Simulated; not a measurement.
Nudged elastic band of CH6AlFO2 (part 2 of 2)

The same run, continued: CH6AlFO2; RKS B3LYP/def2-SVP. It belongs to a series of runs on one base structure; here: band between the two ends.

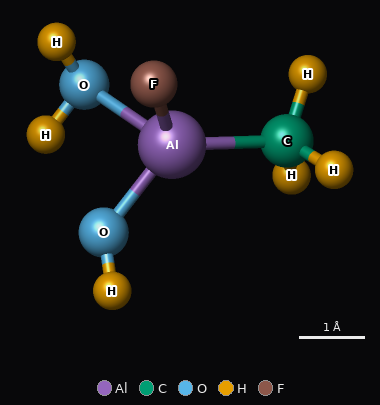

*The structure as given in the input (ball-and-stick view, seen at a tilt). Sticks mark near contacts.*

**The last band as extended XYZ, continued**
```
11
Properties=species:S:1:pos:R:3:forces:R:3 image=6 energy=-14540.20138
Al   -0.5724   -0.7910    0.6055   -0.0256  -0.0322   0.0350
C     0.6472    1.2604   -0.7478    0.0055   0.0274  -0.0135
O    -1.1632   -1.5769   -0.7744    0.0363  -0.0365   0.0129
O     0.8552   -1.3861    1.2955    0.0436   0.0055  -0.0067
H    -0.0918    1.3497    0.0680    0.0368   0.0201  -0.0126
F    -1.5124    0.3212    1.4346   -0.0366  -0.0772   0.0458
H     0.6455    2.2391   -1.2463    0.0377   0.0139  -0.0591
H     1.6442    1.0407   -0.3452   -0.0055   0.0078   0.0042
H     0.3566    0.4963   -1.4850   -0.0274  -0.0226   0.0323
H    -2.0639   -1.8724   -0.9181   -0.0644   0.0591  -0.0596
H     1.2549   -1.0813    2.1131   -0.0005   0.0347   0.0213
11
Properties=species:S:1:pos:R:3:forces:R:3 image=7 energy=-14540.24580
Al   -0.5577   -0.9173    0.7460    0.0019   0.0031  -0.0055
C     0.6104    1.2995   -0.8360   -0.0002  -0.0052  -0.0050
O    -1.1631   -1.6513   -0.6575   -0.0009   0.0013  -0.0032
O     0.8653   -1.5429    1.4146   -0.0064   0.0077   0.0009
H     0.0745    1.4949    0.1064   -0.0039  -0.0017   0.0011
F    -1.4399    0.2407    1.5650   -0.0001   0.0021  -0.0033
H     0.2812    2.0468   -1.5721    0.0099   0.0116   0.0115
H     1.6933    1.3810   -0.6744   -0.0002  -0.0142   0.0063
H     0.3693    0.3037   -1.2423   -0.0074   0.0057  -0.0055
H    -1.9541   -1.3633   -1.1211    0.0007  -0.0144   0.0076
H     1.2206   -1.2920    2.2712    0.0067   0.0042  -0.0048
11
Properties=species:S:1:pos:R:3:forces:R:3 image=8 energy=-14540.22600
Al   -0.5949   -0.8864    0.7160   -0.0003   0.0010   0.0000
C     0.6633    1.2729   -0.8074    0.0011   0.0000   0.0015
O    -1.3452   -1.5878   -0.6288   -0.0002   0.0003  -0.0015
O     0.8711   -1.5491    1.2425   -0.0008  -0.0018  -0.0035
H    -0.0613    1.3800    0.0165   -0.0023  -0.0004  -0.0014
F    -1.3853    0.2708    1.6281    0.0002   0.0001   0.0006
H     0.2072    1.6645   -1.7268    0.0003  -0.0079  -0.0015
H     1.5584    1.8557   -0.5499   -0.0024   0.0062   0.0000
H     0.9684    0.2290   -0.9767    0.0078   0.0006   0.0061
H    -2.2192   -1.3601   -0.9547   -0.0047   0.0016   0.0016
H     1.3373   -1.2896    2.0411    0.0013   0.0003  -0.0020
11
Properties=species:S:1:pos:R:3:forces:R:3 image=9 energy=-14540.25556
Al   -0.5838   -0.8815    0.6902    0.0052  -0.0054  -0.0074
C     0.6552    1.2639   -0.7650    0.0131  -0.0014  -0.0025
O    -1.4081   -1.4690   -0.6667   -0.0049  -0.0012   0.0066
O     0.8782   -1.6297    1.1152   -0.0046   0.0090   0.0019
H    -0.1468    1.5109   -0.0510   -0.0015   0.0042   0.0009
F    -1.3034    0.2343    1.7043    0.0024  -0.0008  -0.0010
H     0.2297    1.0525   -1.7545   -0.0015  -0.0025   0.0039
H     1.3333    2.1276   -0.8205   -0.0072  -0.0030   0.0029
H     1.2442    0.3972   -0.4208   -0.0050   0.0027  -0.0034
H    -2.2924   -1.1982   -0.9264    0.0042   0.0020  -0.0023
H     1.3937   -1.4083    1.8952   -0.0001  -0.0037   0.0003
```

The run was set up as follows.

**Input**
```yaml
crystal:
  periodic: [false, false, false]
  atoms:
    - { symbol: Al, position_ang: [-0.076473, 0.119986, 0.438736] }
    - { symbol: C, position_ang: [1.069493, 1.139801, -0.763078] }
    - { symbol: O, position_ang: [-1.540551, -0.858997, -0.501894] }
    - { symbol: O, position_ang: [0.340003, -1.457759, 1.051082] }
    - { symbol: H, position_ang: [-2.385255, -0.583707, -0.108417] }
    - { symbol: F, position_ang: [-1.127775, 0.999745, 1.43101] }
    - { symbol: H, position_ang: [0.483312, 1.857293, -1.363653] }
    - { symbol: H, position_ang: [1.808782, 1.732527, -0.195357] }
    - { symbol: H, position_ang: [1.632874, 0.499651, -1.463193] }
    - { symbol: H, position_ang: [-1.307471, -1.719556, -0.090001] }
    - { symbol: H, position_ang: [1.102959, -1.729185, 1.564665] }
basis:
  gaussian: { orbitals: def2-SVP }
hamiltonian:
  xc: b3lyp
neb:
  order_check: false
  images: 8
  f_tol: 0.05
  max_iterations: 60
  climbing: false
  final_atoms:
    - { symbol: Al, position_ang: [-0.583804, -0.88147444, 0.69018649] }
    - { symbol: C, position_ang: [0.65522409, 1.26392792, -0.76497299] }
    - { symbol: O, position_ang: [-1.40808822, -1.46897323, -0.66675013] }
    - { symbol: O, position_ang: [0.87824638, -1.62969165, 1.11518248] }
    - { symbol: H, position_ang: [-0.14681519, 1.51094552, -0.05098273] }
    - { symbol: F, position_ang: [-1.30338465, 0.2342966, 1.70426442] }
    - { symbol: H, position_ang: [0.22972952, 1.05247495, -1.75452601] }
    - { symbol: H, position_ang: [1.33325995, 2.12759319, -0.82051465] }
    - { symbol: H, position_ang: [1.24419986, 0.39723692, -0.42084863] }
    - { symbol: H, position_ang: [-2.29241333, -1.19820946, -0.92638291] }
    - { symbol: H, position_ang: [1.39374359, -1.40832731, 1.89524464] }
  initial_path:
    images:
      - { positions_ang: [[-0.076473, 0.119986, 0.438736], [1.069493, 1.139801, -0.763078], [-1.540551, -0.858997, -0.501894], [0.340003, -1.457759, 1.051082], [-2.385255, -0.583707, -0.108417], [-1.127775, 0.999745, 1.43101], [0.483312, 1.857293, -1.363653], [1.808782, 1.732527, -0.195357], [1.632874, 0.499651, -1.463193], [-1.307471, -1.719556, -0.090001], [1.102959, -1.729185, 1.564665]] }
      - { positions_ang: [[-0.13235565, -0.06303225, 0.42005415], [0.97110839, 1.13118384, -0.74476824], [-1.51008894, -0.97298041, -0.54001052], [0.42349316, -1.4523925, 1.12359026], [-1.92667093, -0.22002672, -0.00754695], [-1.13095614, 1.00672147, 1.38793812], [0.39028817, 1.81754631, -1.37417789], [1.70650023, 1.73606653, -0.19400266], [1.54070114, 0.47316653, -1.41725925], [-1.4766591, -1.7374436, -0.33387079], [1.14453767, -1.7190102, 1.67995376]] }
      - { positions_ang: [[-0.18823831, -0.24605051, 0.40137231], [0.87272378, 1.12256669, -0.72645849], [-1.47962689, -1.08696383, -0.57812705], [0.50698333, -1.44702599, 1.19609852], [-1.46808685, 0.14365355, 0.0933231], [-1.13413729, 1.01369794, 1.34486624], [0.29726434, 1.77779963, -1.38470278], [1.60421847, 1.73960607, -0.19264831], [1.44852828, 0.44668207, -1.37132549], [-1.64584719, -1.7553312, -0.57774058], [1.18611634, -1.70883541, 1.79524253]] }
      - { positions_ang: [[-0.24412096, -0.42906876, 0.38269046], [0.77433917, 1.11394953, -0.70814873], [-1.44916483, -1.20094724, -0.61624357], [0.59047349, -1.44165949, 1.26860679], [-1.00950278, 0.50733383, 0.19419315], [-1.13731843, 1.02067441, 1.30179437], [0.20424051, 1.73805294, -1.39522767], [1.5019367, 1.7431456, -0.19129397], [1.35635542, 0.4201976, -1.32539174], [-1.81503529, -1.7732188, -0.82161038], [1.22769501, -1.69866061, 1.91053129]] }
      - { positions_ang: [[-0.30000361, -0.61208702, 0.36400861], [0.67595456, 1.10533237, -0.68983898], [-1.41870278, -1.31493065, -0.65436009], [0.67396366, -1.43629299, 1.34111505], [-0.55091871, 0.8710141, 0.2950632], [-1.14049958, 1.02765087, 1.25872249], [0.11121668, 1.69830625, -1.40575256], [1.39965494, 1.74668513, -0.18993962], [1.26418256, 0.39371313, -1.27945799], [-1.98422338, -1.79110639, -1.06548017], [1.26927367, -1.68848581, 2.02582006]] }
      - { positions_ang: [[-0.35637372, -0.7233604, 0.39194756], [0.62992468, 1.11912425, -0.69004953], [-1.40398469, -1.38270579, -0.67267744], [0.73376848, -1.45539661, 1.34823732], [-0.30220317, 1.10375327, 0.30144479], [-1.16001176, 0.94260105, 1.28908409], [0.08304084, 1.60888203, -1.44918289], [1.34681915, 1.79058138, -0.25940158], [1.22099654, 0.38233379, -1.16364195], [-2.09366142, -1.733179, -1.15841149], [1.30158307, -1.65283496, 2.06255113]] }
      - { positions_ang: [[-0.41323129, -0.76288891, 0.46650729], [0.63624953, 1.15532517, -0.7087804], [-1.40501057, -1.40427265, -0.67119561], [0.76988795, -1.49897037, 1.28997361], [-0.26335617, 1.20555133, 0.21333791], [-1.19585498, 0.76552494, 1.39287917], [0.11971301, 1.46978026, -1.52551867], [1.34342935, 1.87483433, -0.39967985], [1.22679737, 0.38605957, -0.97794362], [-2.1433494, -1.59943662, -1.10040435], [1.3246232, -1.59170805, 2.02072451]] }
      - { positions_ang: [[-0.47008886, -0.80241742, 0.54106702], [0.64257439, 1.19152609, -0.72751126], [-1.40603645, -1.42583951, -0.66971378], [0.80600743, -1.54254413, 1.2317099], [-0.22450918, 1.30734939, 0.12523103], [-1.2316982, 0.58844883, 1.49667425], [0.15638518, 1.33067849, -1.60185445], [1.34003955, 1.95908728, -0.53995812], [1.2325982, 0.38978536, -0.79224529], [-2.19303738, -1.46569423, -1.0423972], [1.34766333, -1.53058114, 1.97889789]] }
      - { positions_ang: [[-0.52694643, -0.84194593, 0.61562676], [0.64889924, 1.227727, -0.74624213], [-1.40706233, -1.44740637, -0.66823195], [0.8421269, -1.58611789, 1.17344619], [-0.18566218, 1.40914745, 0.03712415], [-1.26754142, 0.41137271, 1.60046934], [0.19305735, 1.19157672, -1.67819023], [1.33664975, 2.04334024, -0.68023638], [1.23839903, 0.39351114, -0.60654696], [-2.24272535, -1.33195185, -0.98439006], [1.37070346, -1.46945423, 1.93707127]] }
      - { positions_ang: [[-0.583804, -0.88147444, 0.69018649], [0.65522409, 1.26392792, -0.76497299], [-1.40808822, -1.46897323, -0.66675013], [0.87824638, -1.62969165, 1.11518248], [-0.14681519, 1.51094552, -0.05098273], [-1.30338465, 0.2342966, 1.70426442], [0.22972952, 1.05247495, -1.75452601], [1.33325995, 2.12759319, -0.82051465], [1.24419986, 0.39723692, -0.42084863], [-2.29241333, -1.19820946, -0.92638291], [1.39374359, -1.40832731, 1.89524464]] }
```

Launched with:
```bash
dft run input.yaml --threads 2 --pin off --max-ram 3072MiB --backend cpu --events-out ev --progress --plain --runs-dir out
```

**Summary**

```csv
quantity,value
outcome,converged
"highest image above the start",1.359 eV
"highest image above the end",1.707 eV
hardware,"2 threads of Arm Neoverse V1, 24 GiB of memory available, shared host"
wall time,8.6 min (CPU time 16 min)
peak memory,0.24 GiB
```

**Notes**

Whether the highest image is a saddle point, and of what order, was not checked.
